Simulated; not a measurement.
# Puckered SnS 3 layers: how its atoms lie

Puckered SnS 3 layers; a = 4.266 Å and b = 4.018 Å in the plane. This is the relaxed structure, by PBE with D3(BJ) dispersion.

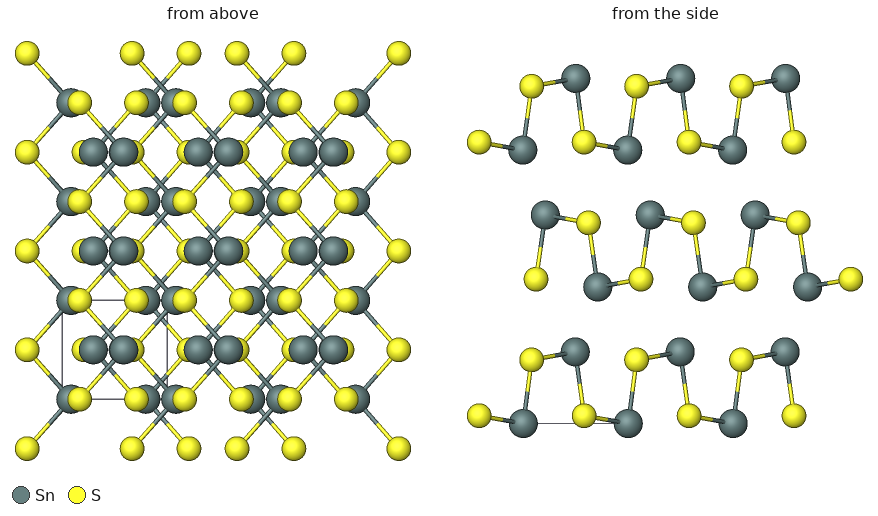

Three layers lie on one another. The gap between them, from the highest nuclei of one to the lowest of the next, measures 2.64 Å, and no bonds cross it. The closest atoms on its two sides are 3.36 Å apart. Each Sn has three S neighbours, 2.61–2.71 Å away.

Run time: 16 min on 4 threads of Intel Xeon Platinum 8488C (Sapphire Rapids), shared host (cell relaxation, PBE-D3(BJ), SnS, 12 atoms, k-mesh 8×8×1, cutoff 420 eV).
